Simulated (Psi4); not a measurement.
Single-point calculation of GeH$_{2}$Br$_{2}$

GeH$_{2}$Br$_{2}$, SMILES [Br][GeH2][Br], computed with PBE0/cc-pVTZ, RKS (Psi4 1.11).

The geometry comes from this level: PBE0-D4/def2-TZVP.

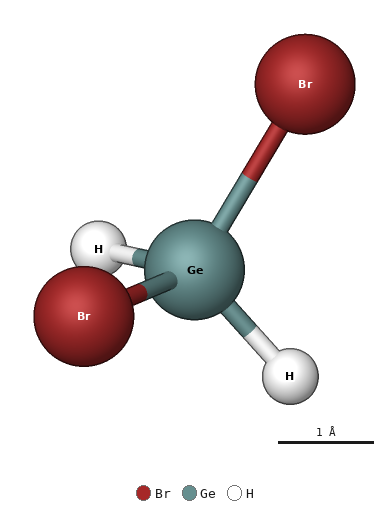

Fig. 1: The structure as given in the input (ball-and-stick view, seen at an oblique angle). Sticks mark near contacts.

### Input (job.inp)
```
memory 1600 mb

molecule {
  0 1
  Br    -0.832900     0.417500     1.958700
  Ge    -0.101300     0.007800    -0.177700
  Br     2.082000    -0.695700    -0.102900
  H     -0.151400     1.321900    -0.958200
  H     -0.946600    -1.125100    -0.761200
  symmetry c1
}

set basis cc-pVTZ
set scf_type df
set damping_percentage 30

result, w = energy('pbe0', return_wfn=True)
```

Run on 1 thread of Intel Xeon (Sapphire Rapids), 16 GiB of memory available, shared host.

Launched with:
```bash
psi4 -i job.inp -o job.out -n 1
```

### Log
```
Psi4 1.11 release

   => Loading Basis Set <=

    Name: CC-PVTZ
    Role: ORBITAL
    Keyword: BASIS

         ---------------------------------------------------------
                                   SCF
                              RKS Reference
                        1 Threads,   1525 MiB Core
         ---------------------------------------------------------

  ==> Geometry <==

    Molecular point group: c1
    Full point group: C1

    Geometry (in Angstrom), charge = 0, multiplicity = 1:

       Center              X                  Y                   Z               Mass
    ------------   -----------------  -----------------  -----------------  -----------------
         BR          -1.217811408432     0.508101184879     1.395813267472    78.918337600000
         GE          -0.486211408432     0.098401184879    -0.740586732528    73.921177761000
         BR           1.697088591568    -0.605098815121    -0.665786732528    78.918337600000
         H           -0.536311408432     1.412501184879    -1.521086732528     1.007825032230
         H           -1.331511408432    -1.034498815121    -1.324086732528     1.007825032230

  Running in c1 symmetry.

  Rotational constants: A =      0.17121  B =      0.03036  C =      0.02606 [cm^-1]
  Rotational constants: A =   5132.64570  B =    910.20991  C =    781.12814 [MHz]
  Nuclear repulsion =  735.847224160171777

  Charge       = 0
  Multiplicity = 1
  Electrons    = 104
  Nalpha       = 52
  Nbeta        = 52

  ==> Algorithm <==

  SCF Algorithm Type is DF.
  DIIS enabled.
  MOM disabled.
  Fractional occupation disabled.
  Guess Type is SAD.
  Energy threshold   = 1.00e-06
  Density threshold  = 1.00e-06
  Integral threshold = 1.00e-12

  ==> Primary Basis <==

  Basis Set: CC-PVTZ
    Blend: CC-PVTZ
    Number of shells: 57
    Number of basis functions: 157
    Number of Cartesian functions: 177
    Spherical Harmonics?: true
    Max angular momentum: 3

  ==> DFT Potential <==

   => LibXC <=

    Version 7.1.2

   => Composite Functional: PBE0 <=

    PBE0 Hyb-GGA Exchange-Correlation Functional

    Deriv               =              1
    GGA                 =           TRUE
    Meta                =          FALSE

    Exchange Hybrid     =           TRUE
    MP2 Hybrid          =          FALSE

   => Exchange Functionals <=

    0.7500   Perdew, Burke & Ernzerhof

   => Exact (HF) Exchange <=

    0.2500               HF

   => Correlation Functionals <=

    1.0000   Perdew, Burke & Ernzerhof

   => LibXC Density Thresholds  <==

    XC_HYB_GGA_XC_PBEH:  1.00E-15

   => Molecular Quadrature <=

    Radial Scheme          =       TREUTLER
    Pruning Scheme         =           NONE
    Nuclear Scheme         =       TREUTLER

    Blocking Scheme        =         OCTREE
    BS radius alpha        =              1
    Pruning alpha          =              1
    Radial Points          =             75
    Spherical Points       =            302
    Total Points           =         107084
    Total Blocks           =            893
    Max Points             =            256
    Max Functions          =            157
    Weights Tolerance      =       1.00E-15

   => Loading Basis Set <=

    Name: (CC-PVTZ AUX)
    Role: JKFIT
    Keyword: DF_BASIS_SCF

  ==> Integral Setup <==

  DFHelper Memory: AOs need 0.133 GiB; user supplied 0.709 GiB.
  SCF_SUBTYPE=INCORE selected. In-core MEM_DF algorithm will be used.
  Using in-core AOs.

  ==> MemDFJK: Density-Fitted J/K Matrices <==

    J tasked:                   Yes
    K tasked:                   Yes
    wK tasked:                   No
    Memory [MiB]:               726
    Algorithm:                 Core
    Schwarz Cutoff:           1E-12
    Mask sparsity (%):       0.2028
    Fitting Condition:        1E-10

   => Auxiliary Basis Set <=

  Basis Set: (CC-PVTZ AUX)
    Blend: CC-PVTZ-JKFIT
    Number of shells: 173
    Number of basis functions: 681
    Number of Cartesian functions: 877
    Spherical Harmonics?: true
    Max angular momentum: 4

  Cached 100.0% of DFT collocation blocks in 0.409 [GiB].

  Minimum eigenvalue in the overlap matrix is 2.4720677885E-03.
  Reciprocal condition number of the overlap matrix is 5.0688700632E-04.
    Using symmetric orthogonalization.

  ==> Pre-Iterations <==

  SCF Guess: Superposition of Atomic Densities via on-the-fly atomic UHF (no occupation information).

   -------------------------
    Irrep   Nso     Nmo
   -------------------------
     A        157     157
   -------------------------
    Total     157     157
   -------------------------

  ==> Iterations <==

                           Total Energy        Delta E     RMS |[F,P]|

   @DF-RKS iter SAD: -7219.71318117444025   -7.21971e+03   0.00000e+00
   @DF-RKS iter   1: -7224.31824037603292   -4.60506e+00   1.67116e-02 DIIS/ADIIS
   @DF-RKS iter   2: -7223.28651444317165    1.03173e+00   2.45896e-02 DIIS/ADIIS/DAMP=30%
   @DF-RKS iter   3: -7212.72597987797235    1.05605e+01   3.79593e-03 DIIS/ADIIS/DAMP=30%
   @DF-RKS iter   4: -7222.04625731533542   -9.32028e+00   3.50934e-03 DIIS/ADIIS/DAMP=30%
   @DF-RKS iter   5: -7224.34116879780959   -2.29491e+00   1.63752e-03 DIIS/ADIIS/DAMP=30%
   @DF-RKS iter   6: -7225.06125032264936   -7.20082e-01   1.00986e-03 DIIS/ADIIS/DAMP=30%
   @DF-RKS iter   7: -7225.03669145300319    2.45589e-02   1.57120e-04 DIIS/ADIIS/DAMP=30%
   @DF-RKS iter   8: -7225.77016053575971   -7.33469e-01   1.28166e-04 DIIS/ADIIS/DAMP=30%
   @DF-RKS iter   9: -7225.81811284812193   -4.79523e-02   7.40359e-05 DIIS/DAMP=30%
   @DF-RKS iter  10: -7225.84162162064786   -2.35088e-02   3.65644e-05 DIIS/DAMP=30%
   @DF-RKS iter  11: -7225.85359411073659   -1.19725e-02   1.29684e-05 DIIS/DAMP=30%
   @DF-RKS iter  12: -7225.86931752605688   -1.57234e-02   9.34095e-06 DIIS/DAMP=30%
   @DF-RKS iter  13: -7225.86820769941005    1.10983e-03   4.69747e-06 DIIS/DAMP=30%
   @DF-RKS iter  14: -7225.87179489541722   -3.58720e-03   2.04685e-06 DIIS/DAMP=30%
   @DF-RKS iter  15: -7225.87237204314170   -5.77148e-04   1.12561e-06 DIIS/DAMP=30%
   @DF-RKS iter  16: -7225.87228359378241    8.84494e-05   4.59054e-07 DIIS/DAMP=30%
   @DF-RKS iter  17: -7225.87252403609637   -2.40442e-04   2.06131e-07 DIIS/DAMP=30%
   @DF-RKS iter  18: -7225.87257730168403   -5.32656e-05   1.05843e-07 DIIS/DAMP=30%
   @DF-RKS iter  19: -7225.87261202887021   -3.47272e-05   4.40687e-08 DIIS/DAMP=30%
   @DF-RKS iter  20: -7225.87265791341633   -4.58845e-05   4.69671e-08 DIIS/DAMP=30%
   @DF-RKS iter  21: -7225.87264385714025    1.40563e-05   1.56450e-08 DIIS/DAMP=30%
   @DF-RKS iter  22: -7225.87265722079337   -1.33637e-05   3.70614e-09 DIIS/DAMP=30%
   @DF-RKS iter  23: -7225.87266329242721   -6.07163e-06   4.54235e-09 DIIS/DAMP=30%
   @DF-RKS iter  24: -7225.87266351989547   -2.27468e-07   2.37652e-09 DIIS/DAMP=30%
  Energy and wave function converged.

  ==> Post-Iterations <==

   Electrons on quadrature grid:
      Ntotal   =  103.9999402645 ; deviation = -5.974e-05

    Orbital Energies [Eh]
    ---------------------

    Doubly Occupied:

       1A   -483.272715     2A   -483.272711     3A   -399.171576
       4A    -62.672504     5A    -62.672499     6A    -56.445396
       7A    -56.445392     8A    -56.443047     9A    -56.443043
      10A    -56.442933    11A    -56.442929    12A    -49.987807
      13A    -44.468963    14A    -44.468291    15A    -44.467083
      16A     -8.787696    17A     -8.787692    18A     -6.595690
      19A     -6.595687    20A     -6.587845    21A     -6.587841
      22A     -6.587472    23A     -6.587468    24A     -6.350469
      25A     -4.506568    26A     -4.504514    27A     -4.500937
      28A     -2.682600    29A     -2.682596    30A     -2.680209
      31A     -2.680205    32A     -2.679903    33A     -2.679900
      34A     -2.673588    35A     -2.673584    36A     -2.673563
      37A     -2.673559    38A     -1.303747    39A     -1.303174
      40A     -1.299462    41A     -1.298686    42A     -1.297576
      43A     -0.814560    44A     -0.791938    45A     -0.581353
      46A     -0.413610    47A     -0.397470    48A     -0.392617
      49A     -0.326401    50A     -0.321972    51A     -0.312838
      52A     -0.312799

    Virtual:

      53A     -0.046204    54A     -0.016762    55A      0.020468
      56A      0.055221    57A      0.132145    58A      0.137450
      59A      0.141510    60A      0.154640    61A      0.183730
      62A      0.198454    63A      0.199320    64A      0.240494
      65A      0.252959    66A      0.260954    67A      0.274825
      68A      0.293212    69A      0.318330    70A      0.323096
      71A      0.343100    72A      0.347800    73A      0.373231
      74A      0.380385    75A      0.431930    76A      0.460547
      77A      0.488725    78A      0.490519    79A      0.510591
      80A      0.511839    81A      0.553254    82A      0.575002
      83A      0.621750    84A      0.717044    85A      0.722463
      86A      0.769050    87A      0.825890    88A      0.930716
      89A      0.952428    90A      0.986500    91A      1.051903
      92A      1.056243    93A      1.104205    94A      1.110858
      95A      1.131286    96A      1.160227    97A      1.183207
      98A      1.222959    99A      1.248447   100A      1.255484
     101A      1.281851   102A      1.406220   103A      1.461711
     104A      1.484649   105A      1.484921   106A      1.485671
     107A      1.488925   108A      1.497402   109A      1.513644
     110A      1.536628   111A      1.557367   112A      1.578211
     113A      1.595500   114A      1.632227   115A      1.647345
     116A      1.656453   117A      1.666905   118A      1.676414
     119A      1.710425   120A      1.735334   121A      1.747528
     122A      1.764150   123A      1.774193   124A      1.774364
     125A      1.782153   126A      1.804526   127A      1.874575
     128A      1.884343   129A      1.984357   130A      1.984684
     131A      2.006832   132A      2.007426   133A      2.009239
     134A      2.070841   135A      2.146983   136A      2.649560
     137A      2.723060   138A      2.802493   139A      3.200175
     140A      3.203799   141A      3.224552   142A      3.242732
     143A      3.271517   144A      3.332894   145A      3.426257
     146A      3.562334   147A      3.615002   148A      3.615360
     149A      3.617371   150A      3.809371   151A      3.908195
     152A      3.929791   153A      3.998195   154A      4.045102
     155A      4.082694   156A      4.643768   157A      4.750564

    Final Occupation by Irrep:
              A
    DOCC [    52 ]
    NA   [    52 ]
    NB   [    52 ]

  @DF-RKS Final Energy: -7225.87266351989547

   => Energetics <=

    Nuclear Repulsion Energy =            735.8472241601717769
    One-Electron Energy =              -11529.5535725441295654
    Two-Electron Energy =                3765.1496178022484855
    DFT Exchange-Correlation Energy =    -197.3159329381856537
    Empirical Dispersion Energy =           0.0000000000000000
    VV10 Nonlocal Energy =                  0.0000000000000000
    Total Energy =                      -7225.8726635198954682

Computation Completed

Properties will be evaluated at   0.000000,   0.000000,   0.000000 [a0]

Properties computed using the SCF density matrix

 Multipole Moments:

 ------------------------------------------------------------------------------------
     Multipole            Electronic (a.u.)      Nuclear  (a.u.)        Total (a.u.)
 ------------------------------------------------------------------------------------

 L = 1.  Multiply by 2.5417464519 to convert [e a0] to [Debye]
 Dipole X            :          0.8628766           -1.2318869           -0.3690103
 Dipole Y            :         -0.1746144            0.2492988            0.0746843
 Dipole Z            :          1.3145486           -1.8765362           -0.5619876
 Magnitude           :                                                    0.6764440

 ------------------------------------------------------------------------------------

	total time  =         29 seconds =       0.48 minutes

    Psi4 run time: 0:00:29.82
```

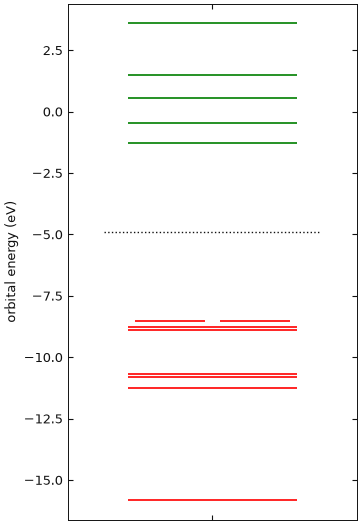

Fig. 2: Orbital energies near the frontier; the dotted line parts filled from empty levels, and levels within 0.02 eV of each other stand side by side. Highest filled −8.51 eV, lowest empty −1.26 eV, 7.25 eV apart.

### Key numbers

- outcome: converged
- total energy: −7225.872664 hartree
- basis functions: 157
- HOMO: −8.51 eV
- LUMO: −1.26 eV
- dipole moment: 1.72 D
- wall time: 31 s
- peak memory: 1.1 GiB
